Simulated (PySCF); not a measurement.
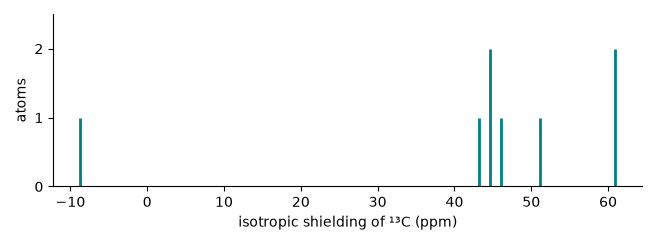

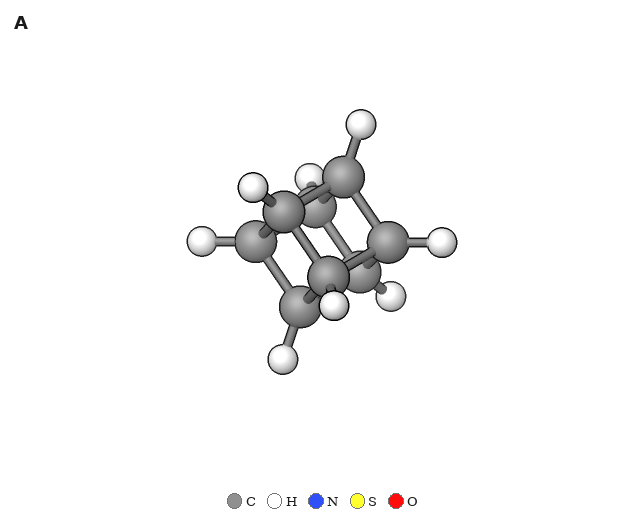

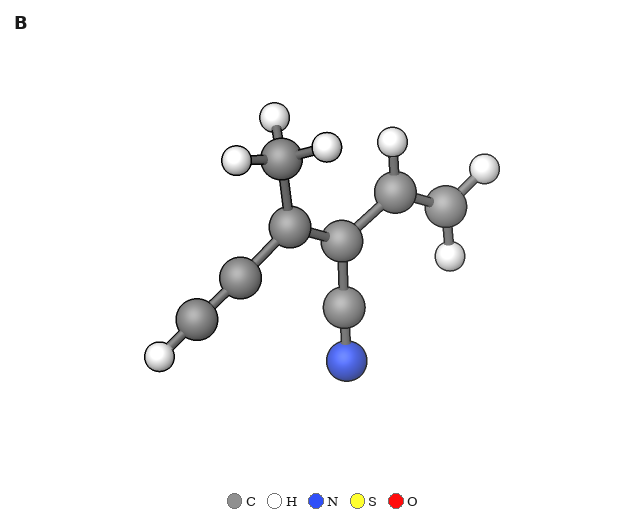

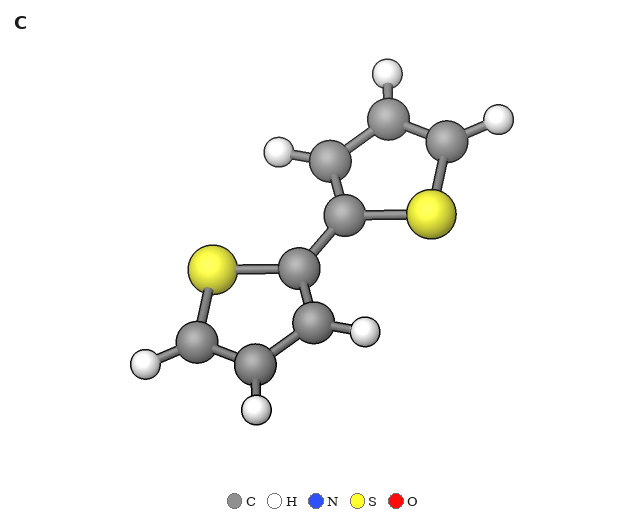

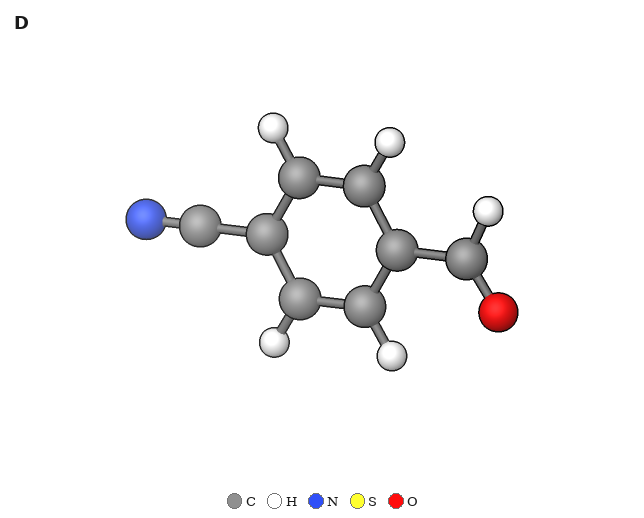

The sticks are computed shieldings of one of the molecules, for one fixed geometry (PBE0-D3(BJ)/def2-SVP) with near-equal lines merged to their mean. Low shielding means a high chemical shift. Method: GIAO PBE0/pcSseg-1 NMR shielding, non-relativistic, gas phase (PySCF 2.14.0).

Which molecule gives this pattern?

D, `N#Cc1ccc(C=O)cc1`. Its 8 C atoms give lines at −8.8, 43.2, 44.7 (2 atoms), 46.0, 51.1, 60.9 (2 atoms) ppm.

Cost: 4 timed runs behind this (PBE0/pcSseg-1 NMR shielding; inputs of 15 to 16 atoms) took 17 to 37 s of wall time each, on one thread (processor not recorded).
